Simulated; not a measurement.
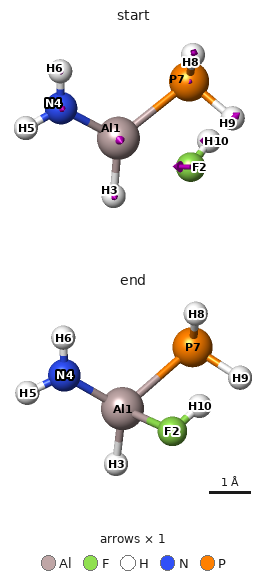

The structure of AlPNH$_{6}$F before (top) and after (bottom) a relaxation, at one scale. The purple arrows give the displacements, at their true length.

Style: ball-and-stick. Shown at a tilt.

The run was meant to prepare an end point of a later path (reaction) calculation, from a guessed geometry; whether the relaxed structure still is that end point isn't judged here.

Computed with RKS BLYP-D4/6-31G*. Settings: no spin polarisation; force threshold 0.03 eV/Å; at most 50 steps.

**Describe what moved and what it gained.**

The atom that moves furthest after the best rigid fit is F2 (0.56 Å). Largest moves by element: F 0.56 Å, H 0.30 Å, Al 0.29 Å, N 0.15 Å, P 0.09 Å. Near-neighbour distances that change, for instance: Al1–F2 2.879 → 2.077 Å, Al1–H10 2.780 → 2.270 Å, Al1–P7 2.305 → 2.424 Å, F2–H10 0.942 → 0.987 Å. New bonds form, among them: Al1–F2 (2.88 → 2.08 Å). Bond angles that change, for instance: H3–Al1–P7 121.5° → 118.2°, N4–Al1–P7 116.4° → 113.5°, Al1–P7–H9 98.5° → 100.9°. The energy falls by 29.1 kJ/mol in 10 accepted moves (12 points after the start). Largest force component: 0.77 eV/Å at the start, 0.0082 eV/Å at the end. The line search rejected the trial steps at points 4, 11 of the run, counted from 0. Cost: 24 s on 1 thread of Intel(R) Xeon(R) 6975P-C (Granite Rapids), on a shared host, peak memory 0.16 GiB.
